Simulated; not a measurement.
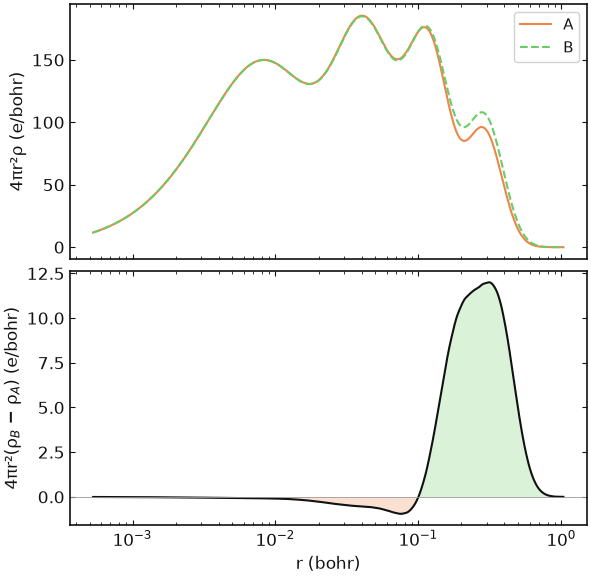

Two charge states of americium were computed: Am⁴²⁺ in [Kr] 4d10 4f7 (open shells shared over both j by 2j + 1); Am⁴⁶⁺ in [Kr] 4d10 4f3 (open shells shared over both j by 2j + 1). Computed with the in-house radial solver: Dirac Kohn-Sham, PBE, spin-unpolarised, spherical densities, finite nucleus.

The plot shows both radial densities and the radial density of run B less that of run A; on the logarithmic r axis, areas aren't charges.

Q: Assign A and B and describe the change of the density.

Answer: A is Am⁴⁶⁺ in [Kr] 4d10 4f3 (open shells shared over both j by 2j + 1); B is Am⁴²⁺ in [Kr] 4d10 4f7 (open shells shared over both j by 2j + 1). B holds 4.1 electrons more than A where the difference is positive (most at r = 0.31 bohr) and hardly less anywhere, a net change of +4. The energy of B less that of A is −8519 eV.

Of two timed runs behind this, the shorter took 0.11 s of wall time and the longer 4.2 s, on one thread (processor not recorded).
